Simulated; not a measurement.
# Y on Ni(111): change of the work function

Aim: the work function of Ni(111) at several coverages of Y (fcc site), and the dipole that each adsorbate carries.

Main program and level: unnamed code; plane-wave DFT, PBE, built-in PAW.

## 1. The starting structure

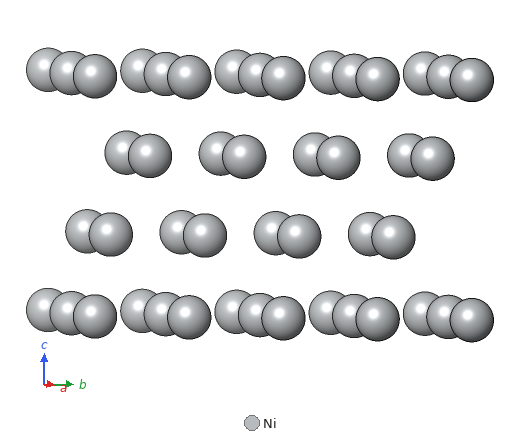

The starting structure, seen from the side, with the c axis up (nickel light grey). 2×4×1 cells are drawn. Some periodic images of atoms are drawn too.

The cell holds 4 atoms: 4 Ni. Its edges and angles: a = 2.489 Å, b = 2.489 Å, c = 24.097 Å, α = 90.0°, β = 90.0°, γ = 60.0°. Vacuum lies along c.

## 2. The clean slab

The bare slab comes first, as the zero from which every change is counted. The two lowest layers are held at bulk places and the upper ones relax. The dipole correction removes the false field that a one-sided slab makes across the periodic vacuum, so each face gets a flat vacuum level of its own.

Input file input.yaml:

```yaml
crystal:
  lattice:
    - [2.4890158698, 0.0, 0.0]
    - [1.2445079349, 2.1555509736, 0.0]
    - [0.0, 0.0, 24.0968188426]
  atoms:
    - { symbol: Ni, position: [0.0, 0.0, 0.3734932839], spin: 0.7 }
    - { symbol: Ni, position: [0.3333333333, 0.3333333333, 0.4578310946], spin: 0.7 }
    - { symbol: Ni, position: [0.6666666667, 0.6666666667, 0.5421689054], spin: 0.7 }
    - { symbol: Ni, position: [0.0, 0.0, 0.6265067161], spin: 0.7 }
magnetization:
  spin_polarized: true
kpoints:
  mp_grid: { grid: [12, 12, 1] }
hamiltonian:
  xc: pbe
scf:
  occupations: { method: fermi_dirac, width: 0.1 }
  convergence: { dr2_threshold: 1.0e-08 }
efield:
  axis: 3
  dipole_correction: true
  ramp_position: 0.97
  ramp_width: 0.06
relax:
  f_tol: 0.02
  max_steps: 60
  constraints: [{ sites: [0, 1] }]
output:
  write_potential: true
  write_density: true
  volumetric_format: npy
```

Started as:

```sh
> dft run input.yaml --threads 4 --pin off --max-ram 16384MiB --backend cpu --events-out ev --progress --plain --runs-dir out
```

Numbers of over 12 decimals in the logs are rounded to 6 here.

What it wrote:

```text
Engine: dft, aarch64-unknown-linux-gnu
Pseudopotentials: kind: paw
Pseudopotential: Ni, paw, valence charge 18, recommended cutoff 420 eV (normal), Ni.paw
Functional definition: PBE
  parameter kappa = 0.804
  parameter beta = 0.066725
  exchange = pbe_x(kappa = kappa, mu = beta*pi^2/3)
  correlation = pbe_c(beta = beta)
Crystal: 4 atoms, lattice volume = 129.284 Å³
Basis set: ecut = 420 eV, 2439 PW (Γ), exchange–correlation on 36×36×324 points (8 copies of the dense FFT grid, shifted against one another)
Bands: 45, of which v1, the nominal top of the filled ones, is band 36 counted from 1 (35 counted from 0)
Symmetry: 6 space group operations
k-points: 19 of 144 (time reversal used)
Non-local potential: Ni, projectors of the file, l = 0: 3, l = 1: 2, l = 2: 3, l = 3: 1
PAW form: soft (Blöchl's): semilocal exchange-correlation on the pseudo side does not see the compensation charge
PAW one-centre angular grid: Ni, 590 points (default); XC on 64 Gauss nodes
Initial density: superposition of atomic densities (neutral atoms: chi_scale 0, normalization atom)
Starting moments: Σ|m| = 2.8 μB on 4 of 4 sites
Initial wavefunctions: pseudopotential atomic-orbital guess
Functional: x = pbe(κ = 0.804, μ = 0.219515), c = pbe(β = 0.066725)
SCF iter   1: F=—  HF=-23353.905145 eV  |F-HF|=—  |Δ(HF+E_count)|=         —  Δρ=2.86e-2 (↑1.12e-2 ↓2.86e-2)  dr2=2.62e0  dr2_m=2.76e-1  M=2.997 μB ∫|m|=3.146 μB  β_m=1.00  ethr=3.10e-3  p=0.000 e·Å  D=3.58e-13 V/Å  ΔV_dip=-0.00 eV  dr2_dipole=4.80e-7  V_vac-E_F(+/−)=7.25/7.25 eV  ⟨swp⟩=10.9  Hψ=8806  notcnv=0  defer=16
Mixer restart at iter 1: flushing history
efield: sawtooth ramp at fractional position 0.9700 (set: `efield.ramp_position`, or a place that a band, a saddle search or an elastic batch's reference lends), width 0.0600; the density the first Hamiltonian is built on has a dipole p = 0.000 e·Å; the dipole correction subtracts the counter field D = 3.58e-13 V/Å, which shifts the + side's vacuum level by -0.00 eV against the − side's; the planar-averaged density in the ramp window peaks in size at 7.6e-6 e/Å³
preconditioner: auto → LDOS  [metal: Δε(μ)=0.005 eV  Ē_g=7.174 eV  σ=0.100 eV  W_gap=0.01  n_scr=18 (ndim 8)  ℏωp=20.7 eV  f_vac=0.604  D(μ)=7.90/eV (n_scr^D=102)]
spin=Collinear: LDOS preconditioning applied to the charge; magnetization (m = ρ↑ − ρ↓) channel mixes plain (no charge-response kernel on spin).
SCF iter   2: F=—  HF=-23354.537091 eV  |F-HF|=—  |Δ(HF+E_count)|=   6.32e-1  Δρ=1.21e-2 (↑1.21e-2 ↓9.37e-3)  dr2=4.70e-1  dr2_m=6.08e-3  M=2.950 μB ∫|m|=3.239 μB  β_m=0.32  ethr=3.10e-3  p=-0.000 e·Å  D=-1.18e-5 V/Å  ΔV_dip=0.00 eV  dr2_dipole=1.68e-7  V_vac-E_F(+/−)=6.45/6.45 eV  ⟨swp⟩=2.3  Hψ=2954  notcnv=0  defer=39
density mixer auto → msr1: a metal under ldos (density of states about μ 3.85 of a free-electron gas's, 18 screened modes)
SCF iter   3: F=—  HF=-23355.900691 eV  |F-HF|=—  |Δ(HF+E_count)|=    1.36e0  Δρ=6.31e-3 (↑6.31e-3 ↓4.98e-3)  dr2=1.22e-1  dr2_m=5.55e-3  M=2.942 μB ∫|m|=3.263 μB  β_m=0.52  ethr=6.53e-4  p=-0.000 e·Å  D=-2.13e-7 V/Å  ΔV_dip=0.00 eV  dr2_dipole=6.03e-9  V_vac-E_F(+/−)=6.01/6.01 eV  ⟨swp⟩=3.0  Hψ=2841  notcnv=0  defer=40
SCF iter   4: F=—  HF=-23357.393574 eV  |F-HF|=—  |Δ(HF+E_count)|=         —  Δρ=6.98e-3 (↑4.12e-3 ↓6.98e-3)  dr2=1.03e-1  dr2_m=3.75e-3  M=2.826 μB ∫|m|=3.215 μB  β_m=0.52  ethr=1.70e-4  p=-0.000 e·Å  D=-2.46e-6 V/Å  ΔV_dip=0.00 eV  dr2_dipole=3.15e-9  V_vac-E_F(+/−)=5.44/5.44 eV  ⟨swp⟩=3.7  Hψ=3872  notcnv=0  defer=38
SCF iter   5: F=—  HF=-23357.642354 eV  |F-HF|=—  |Δ(HF+E_count)|=   2.49e-1  Δρ=4.88e-3 (↑1.50e-3 ↓4.88e-3)  dr2=3.19e-2  dr2_m=5.57e-3  M=2.736 μB ∫|m|=3.135 μB  β_m=0.76  ethr=1.43e-4  p=0.000 e·Å  D=1.02e-6 V/Å  ΔV_dip=-0.00 eV  dr2_dipole=4.32e-9  V_vac-E_F(+/−)=5.26/5.26 eV  ⟨swp⟩=2.4  Hψ=2763  notcnv=0  defer=40
SCF iter   6: F=—  HF=-23357.693928 eV  |F-HF|=—  |Δ(HF+E_count)|=   5.16e-2  Δρ=2.88e-3 (↑1.47e-3 ↓2.88e-3)  dr2=1.26e-2  dr2_m=1.52e-3  M=2.669 μB ∫|m|=3.070 μB  β_m=0.86  ethr=4.44e-5  p=-0.000 e·Å  D=-5.89e-6 V/Å  ΔV_dip=0.00 eV  dr2_dipole=2.14e-8  V_vac-E_F(+/−)=5.15/5.15 eV  ⟨swp⟩=2.2  Hψ=2708  notcnv=0  defer=40
SCF iter   7: F=—  HF=-23357.694448 eV  |F-HF|=—  |Δ(HF+E_count)|=   5.20e-4  Δρ=2.31e-3 (↑1.35e-3 ↓2.31e-3)  dr2=9.68e-3  dr2_m=5.46e-4  M=2.662 μB ∫|m|=3.065 μB  β_m=0.72  ethr=1.75e-5  p=0.000 e·Å  D=1.37e-5 V/Å  ΔV_dip=-0.00 eV  dr2_dipole=5.06e-8  V_vac-E_F(+/−)=5.06/5.06 eV  ⟨swp⟩=2.7  Hψ=3609  notcnv=0  defer=46
SCF iter   8: F=—  HF=-23357.693229 eV  |F-HF|=—  |Δ(HF+E_count)|=   1.22e-3  Δρ=4.06e-4 (↑1.85e-4 ↓4.06e-4)  dr2=3.64e-4  dr2_m=1.71e-5  M=2.660 μB ∫|m|=3.064 μB  β_m=0.68  ethr=1.34e-5  p=-0.000 e·Å  D=-3.62e-6 V/Å  ΔV_dip=0.00 eV  dr2_dipole=1.02e-8  V_vac-E_F(+/−)=5.09/5.09 eV  ⟨swp⟩=2.0  Hψ=2577  notcnv=0  defer=48
SCF iter   9: F=—  HF=-23357.693190 eV  |F-HF|=—  |Δ(HF+E_count)|=   3.90e-5  Δρ=1.79e-4 (↑7.00e-5 ↓1.79e-4)  dr2=3.02e-5  dr2_m=1.70e-5  M=2.661 μB ∫|m|=3.067 μB  β_m=0.69  ethr=5.05e-7  p=0.000 e·Å  D=3.89e-6 V/Å  ΔV_dip=-0.00 eV  dr2_dipole=1.53e-8  V_vac-E_F(+/−)=5.09/5.09 eV  ⟨swp⟩=3.2  Hψ=3585  notcnv=0  defer=48
SCF iter  10: F=—  HF=-23357.693186 eV  |F-HF|=—  |Δ(HF+E_count)|=   3.73e-6  Δρ=5.06e-5 (↑4.29e-5 ↓5.06e-5)  dr2=1.84e-6  dr2_m=2.32e-6  M=2.661 μB ∫|m|=3.067 μB  β_m=0.80  ethr=4.19e-8  p=-0.000 e·Å  D=-3.67e-6 V/Å  ΔV_dip=0.00 eV  dr2_dipole=5.53e-9  V_vac-E_F(+/−)=5.08/5.08 eV  ⟨swp⟩=2.1  Hψ=2621  notcnv=0  defer=48
SCF iter  11: F=—  HF=-23357.693187 eV  |F-HF|=—  |Δ(HF+E_count)|=   9.70e-7  Δρ=2.05e-5 (↑1.28e-5 ↓2.05e-5)  dr2=6.07e-7  dr2_m=1.91e-7  M=2.661 μB ∫|m|=3.067 μB  β_m=0.87  ethr=2.55e-9  p=0.000 e·Å  D=7.88e-6 V/Å  ΔV_dip=-0.00 eV  dr2_dipole=2.87e-8  V_vac-E_F(+/−)=5.08/5.08 eV  ⟨swp⟩=2.1  Hψ=2535  notcnv=0  defer=48
SCF iter  12: F=—  HF=-23357.693187 eV  |F-HF|=—  |Δ(HF+E_count)|=   2.51e-7  Δρ=1.80e-5 (↑1.51e-5 ↓1.80e-5)  dr2=9.33e-7  dr2_m=1.72e-8  M=2.661 μB ∫|m|=3.067 μB  β_m=0.65  ethr=8.43e-10  p=-0.000 e·Å  D=-1.24e-5 V/Å  ΔV_dip=0.00 eV  dr2_dipole=7.47e-8  V_vac-E_F(+/−)=5.08/5.08 eV  ⟨swp⟩=2.5  Hψ=3401  notcnv=0  defer=48
SCF iter  13: F=—  HF=-23357.693187 eV  |F-HF|=—  |Δ(HF+E_count)|=   2.13e-7  Δρ=3.08e-6 (↑2.15e-6 ↓3.08e-6)  dr2=3.91e-8  dr2_m=2.54e-9  M=2.661 μB ∫|m|=3.067 μB  β_m=0.82  ethr=8.43e-10  p=-0.000 e·Å  D=-2.09e-6 V/Å  ΔV_dip=0.00 eV  dr2_dipole=9.96e-9  V_vac-E_F(+/−)=5.08/5.08 eV  ⟨swp⟩=2.1  Hψ=2507  notcnv=0  defer=48
[...]
density mixer auto → msr1: a metal under ldos (density of states about μ 3.54 of a free-electron gas's, 18 screened modes)
SCF iter   3: F=—  HF=-23357.695252 eV  |F-HF|=—  |Δ(HF+E_count)|=   3.47e-6  Δρ=3.61e-4 (↑3.61e-4 ↓2.26e-4)  dr2=1.98e-4  dr2_m=3.76e-5  M=2.664 μB ∫|m|=3.069 μB  β_m=0.44  ethr=1.15e-6  p=0.001 e·Å  D=1.05e-3 V/Å  ΔV_dip=-0.03 eV  dr2_dipole=3.96e-5  V_vac-E_F(+/−)=5.05/5.08 eV  ⟨swp⟩=1.8  Hψ=2163  notcnv=0  defer=48
SCF iter   4: F=—  HF=-23357.695307 eV  |F-HF|=—  |Δ(HF+E_count)|=   5.46e-5  Δρ=1.71e-4 (↑1.71e-4 ↓1.57e-4)  dr2=3.30e-5  dr2_m=2.06e-5  M=2.663 μB ∫|m|=3.067 μB  β_m=0.46  ethr=2.74e-7  p=0.001 e·Å  D=8.26e-4 V/Å  ΔV_dip=-0.02 eV  dr2_dipole=2.43e-8  V_vac-E_F(+/−)=5.06/5.08 eV  ⟨swp⟩=1.5  Hψ=1921  notcnv=0  defer=48
SCF iter   5: F=—  HF=-23357.695322 eV  |F-HF|=—  |Δ(HF+E_count)|=   1.50e-5  Δρ=7.39e-5 (↑5.22e-5 ↓7.39e-5)  dr2=5.11e-6  dr2_m=4.02e-6  M=2.662 μB ∫|m|=3.067 μB  β_m=0.61  ethr=4.58e-8  p=0.000 e·Å  D=6.00e-4 V/Å  ΔV_dip=-0.01 eV  dr2_dipole=8.35e-7  V_vac-E_F(+/−)=5.07/5.08 eV  ⟨swp⟩=2.1  Hψ=2952  notcnv=0  defer=48
SCF iter   6: F=—  HF=-23357.695328 eV  |F-HF|=—  |Δ(HF+E_count)|=   6.07e-6  Δρ=4.54e-5 (↑4.33e-5 ↓4.54e-5)  dr2=5.56e-6  dr2_m=7.72e-7  M=2.661 μB ∫|m|=3.066 μB  β_m=0.57  ethr=7.10e-9  p=0.000 e·Å  D=4.49e-4 V/Å  ΔV_dip=-0.01 eV  dr2_dipole=1.56e-7  V_vac-E_F(+/−)=5.07/5.08 eV  ⟨swp⟩=3.1  Hψ=3518  notcnv=0  defer=48
SCF iter   7: F=—  HF=-23357.695328 eV  |F-HF|=—  |Δ(HF+E_count)|=   4.70e-7  Δρ=2.52e-5 (↑2.52e-5 ↓1.49e-5)  dr2=2.59e-6  dr2_m=2.45e-7  M=2.661 μB ∫|m|=3.065 μB  β_m=0.52  ethr=7.10e-9  p=0.000 e·Å  D=3.65e-4 V/Å  ΔV_dip=-0.01 eV  dr2_dipole=9.20e-7  V_vac-E_F(+/−)=5.07/5.08 eV  ⟨swp⟩=2.1  Hψ=2796  notcnv=0  defer=48
SCF iter   8: F=—  HF=-23357.695328 eV  |F-HF|=—  |Δ(HF+E_count)|=   1.08e-7  Δρ=1.02e-5 (↑9.82e-6 ↓1.02e-5)  dr2=4.18e-8  dr2_m=1.01e-7  M=2.661 μB ∫|m|=3.065 μB  β_m=0.69  ethr=3.59e-9  p=0.000 e·Å  D=3.80e-4 V/Å  ΔV_dip=-0.01 eV  dr2_dipole=2.27e-9  V_vac-E_F(+/−)=5.07/5.08 eV  ⟨swp⟩=2.4  Hψ=2355  notcnv=0  defer=48
SCF iter   9: F=—  HF=-23357.695329 eV  |F-HF|=—  |Δ(HF+E_count)|=   1.88e-7  Δρ=4.90e-6 (↑4.07e-6 ↓4.90e-6)  dr2=1.37e-7  dr2_m=1.16e-8  M=2.660 μB ∫|m|=3.065 μB  β_m=0.62  ethr=5.81e-11  p=0.000 e·Å  D=3.76e-4 V/Å  ΔV_dip=-0.01 eV  dr2_dipole=2.33e-9  V_vac-E_F(+/−)=5.07/5.08 eV  ⟨swp⟩=3.1  Hψ=3695  notcnv=0  defer=48
SCF iter  10: F=—  HF=-23357.695329 eV  |F-HF|=—  |Δ(HF+E_count)|=   1.76e-9  Δρ=2.50e-6 (↑2.50e-6 ↓2.27e-6)  dr2=2.53e-8  dr2_m=3.14e-9  M=2.660 μB ∫|m|=3.065 μB  β_m=0.56  ethr=5.81e-11  p=0.000 e·Å  D=3.70e-4 V/Å  ΔV_dip=-0.01 eV  dr2_dipole=7.75e-9  V_vac-E_F(+/−)=5.07/5.08 eV  ⟨swp⟩=2.3  Hψ=3262  notcnv=0  defer=48
SCF iter  11: F=—  HF=-23357.695329 eV  |F-HF|=—  |Δ(HF+E_count)|=   3.96e-9  Δρ=1.37e-6 (↑1.37e-6 ↓1.25e-6)  dr2=3.07e-9  dr2_m=1.07e-9  M=2.660 μB ∫|m|=3.065 μB  β_m=0.56  ethr=3.52e-11  p=0.000 e·Å  D=3.74e-4 V/Å  ΔV_dip=-0.01 eV  dr2_dipole=4.12e-10  V_vac-E_F(+/−)=5.07/5.08 eV  ⟨swp⟩=2.0  Hψ=2494  notcnv=0  defer=48
SCF iter  12: F=—  HF=-23357.695329 eV  |F-HF|=—  |Δ(HF+E_count)|=  3.27e-11  Δρ=9.58e-7 (↑9.58e-7 ↓4.74e-7)  dr2=1.33e-9  dr2_m=5.63e-10  M=2.660 μB ∫|m|=3.065 μB  β_m=0.78  ethr=4.27e-12  p=0.000 e·Å  D=3.75e-4 V/Å  ΔV_dip=-0.01 eV  dr2_dipole=6.93e-11  V_vac-E_F(+/−)=5.07/5.08 eV  ⟨swp⟩=2.1  Hψ=2475  notcnv=0  defer=48
SCF iter  13: F=—  HF=-23357.695329 eV  |F-HF|=—  |Δ(HF+E_count)|=   1.54e-9  Δρ=2.68e-6 (↑4.01e-7 ↓2.68e-6)  dr2=1.69e-8  dr2_m=1.71e-9  M=2.660 μB ∫|m|=3.065 μB  β_m=0.89  ethr=1.84e-12  p=0.000 e·Å  D=3.77e-4 V/Å  ΔV_dip=-0.01 eV  dr2_dipole=1.12e-11  V_vac-E_F(+/−)=5.07/5.08 eV  ⟨swp⟩=2.0  Hψ=2430  notcnv=0  defer=48
SCF iter  14: F=-23357.695329 eV  HF=-23357.695329 eV  |F-HF|=3.15e-9  |Δ(HF+E_count)|=  7.89e-10  Δρ=9.53e-7 (↑4.16e-7 ↓9.53e-7)  dr2=3.21e-9  dr2_m=1.09e-10  M=2.660 μB ∫|m|=3.065 μB  ethr=1.84e-12  p=0.000 e·Å  D=3.78e-4 V/Å  ΔV_dip=-0.01 eV  dr2_dipole=6.19e-10  V_vac-E_F(+/−)=5.07/5.08 eV  ⟨swp⟩=6.3  Hψ=10600  notcnv=0
SCF 3 converged in 14 iterations: F = -23357.695329 eV  dr2 = 3.21e-9
relax step   3: F+E_penalty+E_count = -23357.69532856 eV  Δ(F+E_penalty+E_count) = -7.170e-4 eV  max|allowed force component| = 2.492e-3 eV/Å  Δτ_max = 0.0193 Å  (14 SCF iters, accepted)
NSCF: frozen V_eff on 19 k-points
the band table was solved once a step of the walk had ended and its energy, with any forces and stress, was formed, with the checks that follow a solve (9208 applications of the Hamiltonian). They found nothing against the state; the energy, forces and stress were not computed again (output.eigenvalues in the input reference)
WARN: The output density's exchange-correlation potential varies sharply where the density is thin. Do not read a vacuum level from v_tot or v_xc, or from such a field of the output density. On a cell that repeats whose density bears no net charge and no dipole along the vacuum's axis use v_es (v_loc + v_h of the components); under efield.dipole_correction with no amplitude use v_es + v_field, which holds any externa [...]
SCF converged after 14 iterations
Magnetization: 2.6604 μB (37.3302 up, 34.6698 down)
Absolute magnetization: 3.0681 μB (∫|ρ↑−ρ↓|, with the PAW one-centre terms)
Spin contamination: 0.0397 ħ² per cell (⟨S²⟩ above its minimum at these occupations)
Per-site moments (μB) at R_I (Å): [(0.697093, 1.026719), (0.715500, 1.024444), (0.716982, 1.017614), (0.700574, 1.017614)]
Free energy (F): -23357.695329 eV
Harris-Foulkes:  -23357.695329 eV  (|F-HF|=3.15e-9)
Internal energy: -23357.459514 eV  (E = F + TS)
E sigma→0 (E₀):  -23357.577421 eV
Entropy (-TS):   -0.235815 eV (-58.954 meV/atom)
Fermi energy:    2.806611 eV
Dipole field:    D = 0.000420 V/Å  (p = 0.000300 e·Å, saw-weighted, corrected)
Work function:   Φ+ = 5.0720 eV   Φ− = 5.0821 eV
Levels:          The Fermi level and band energies are counted from a zero that moves with the ramp; work functions are not
--- Per-component energies (eV) ---
  E_band       = -2233.047890
  E_kinetic    = 1126.070206
  E_local      = -172553.846970  (includes V_loc(G=0)·N_el)
  E_nonlocal   = 2547.333296
  E_hartree    = 84594.354199
  E_xc         = -336.334423
  E_vxc        = -433.429848  (∫ρ·V_xc dr)
  E_paw        = -6522.740071  (= ΣΔE_a)
  E_vpaw       = -2107.890488  (= ΣTr[D̂ρ^β])
  E_aug_tail   = 0.002094  (compensation charges beyond the density's cutoff)
  E_efield     = 0.000000  (sawtooth field / dipole correction)
  E_vefield    = 0.000307  (∫n·V_field dr)
  E_ewald      = 67787.702154
  E_smearing   = -0.235815  (= −TS)
  E_closure    = -0.000000  (closes the sum)
  Σ components = -23357.695329   (vs F -23357.695329, Δ=0.00e0)
--- Forces (eV/Å), atoms counted from 1 ---
  atom   1  Ni    -0.00000000    -0.00000000     0.14360102
  atom   2  Ni    -0.00000000     0.00000000    -0.14452175
  atom   3  Ni     0.00000000    -0.00000000    -0.00158484
  atom   4  Ni     0.00000000     0.00000000     0.00249224
  max |Σ_I F_I| component: 1.33e-5 eV/Å
--- Band table (eV; the first three rows and the last of 38) ---
  k-point 0 ↑: bands = [... 32 lower, 1.4980, 1.6464, 1.6464, 2.0208, 2.0208, 2.1301, 2.1788, 2.1788, ... 5 higher]
  k-point 1 ↑: bands = [... 32 lower, 1.4402, 1.5080, 1.6627, 1.6938, 1.8504, 2.0182, 2.1827, 2.7997, ... 5 higher]
  k-point 2 ↑: bands = [... 32 lower, 1.2167, 1.3936, 1.5035, 1.6730, 2.0108, 2.1822, 2.1914, 3.6577, ... 5 higher]
  k-point 18 ↓: bands = [... 32 lower, 2.7441, 2.8850, 2.8850, 2.8927, 7.8453, 8.0826, 8.0958, 8.8517, ... 5 higher]
--- Relaxed structure (3 steps of the walk, 3 accepted, 0 SCFs on fresh bases) ---
  F+E_penalty+E_count = -23357.69532856 eV   max|allowed force component| = 2.492e-3 eV/Å
  atoms:
    - { symbol: Ni, position: [0.0, 0.0, 0.373493] }
    - { symbol: Ni, position: [0.333333, 0.333333, 0.4578310946] }
    - { symbol: Ni, position: [0.666667, 0.666667, 0.541888] }
    - { symbol: Ni, position: [0, 0.0, 0.625102] }
```

Wall time 29 s (4 threads of Arm Neoverse V1, shared host); peak memory 0.53 GiB; 1.8 min of CPU time.

Relaxation path:

```tsv
step	energy less that of the first step (eV)	largest force component (eV/Å)
1	0.0000	0.1468
2	-0.0014	0.0868
3	-0.0021	0.0025
```

The run keeps the 6 symmetry operations that it works with, so distortions that break them were not tested.

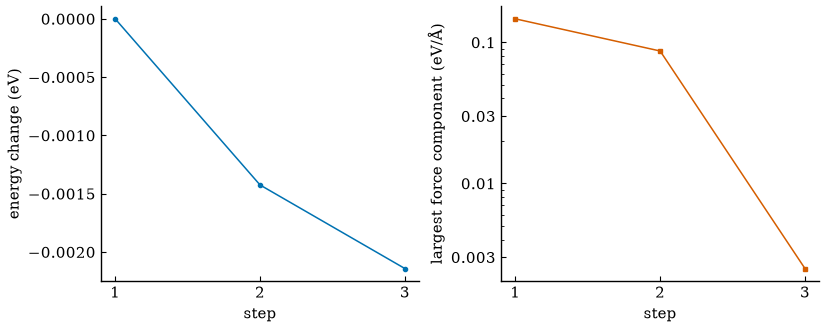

Energy and largest force along the relaxation.

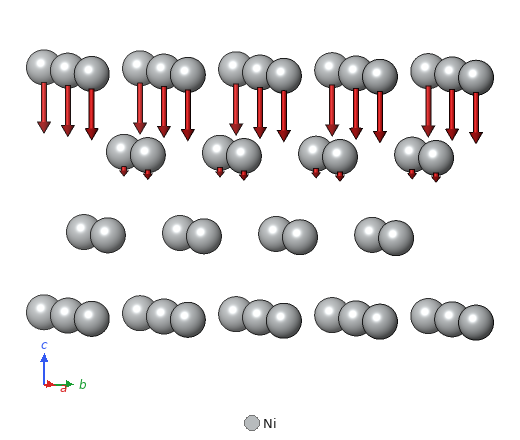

Displacements in the relaxation, exaggerated; the longest in the cell stands for 0.03 Å. 2×4×1 cells are drawn. Some periodic images of atoms are drawn too.

The atoms that moved most (Å):

```tsv
atom	dx	dy	dz	length
Ni4	0.000	0.000	-0.034	0.034
Ni3	0.000	0.000	-0.007	0.007
```

Final coordinates:

```cif
data_structure
_symmetry_space_group_name_H-M 'P 1'
_symmetry_Int_Tables_number 1
_cell_length_a 2.4890
_cell_length_b 2.4890
_cell_length_c 24.0968
_cell_angle_alpha 90.000
_cell_angle_beta 90.000
_cell_angle_gamma 60.000
_cell_volume 129.28
loop_
_atom_site_label
_atom_site_type_symbol
_atom_site_fract_x
_atom_site_fract_y
_atom_site_fract_z
_atom_site_occupancy
Ni1 Ni 0.00000 0.00000 0.37349 1
Ni2 Ni 0.33333 0.33333 0.45783 1
Ni3 Ni 0.66667 0.66667 0.54189 1
Ni4 Ni 0.00000 0.00000 0.62510 1
```

Numbers from this step:

```yaml
energy_at_zero_smearing: -23357.5774 eV
total_moment: 2.660 μB
site_moments: 0.6971, 0.7155, 0.7170, 0.7006 μB
work_function_upper_face: 5.072 eV
dipole_along_the_normal: 3.00e-4 e·Å
```

Running mean over 2.032 Å of the planar mean; the ramp of the sawtooth is left out. Electron's electrostatic potential energy less the Fermi level against z:

```tsv
z (Å)	electron's electrostatic potential energy less the Fermi level (eV)
3	5.08
4	5.08
5	5.08
6	5.03
7	4.40
8	-3.19
9	-10.0
10	-10.3
11	-10.4
12	-10.5
13	-10.4
14	-10.6
15	-10.2
16	-3.97
17	4.26
18	5.01
19	5.07
20	5.07
21	5.07
```

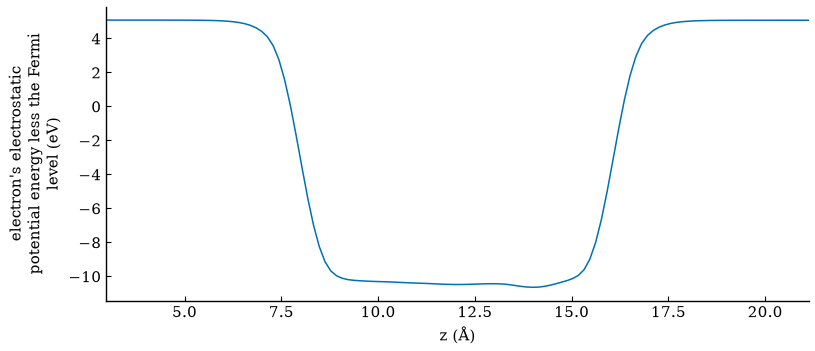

Electron's electrostatic potential energy less the Fermi level, plotted against z.

[end of part 1 of 4]

[Logs are printed without paths, hosts, clocks, repeated set-up lines and the standing remarks that a program may print on its own settings, such as how far it seeks lower states.]

[Hosts, paths, dates, database ids (printed as entryN), source tags and the programs' standing remarks are cut or masked in the printed files.]

[Maps of the electrostatic potential energy from the program leave out the sawtooth potential of an applied field or a dipole correction, so their vacuum need not be flat; planar profiles and work functions include it.]
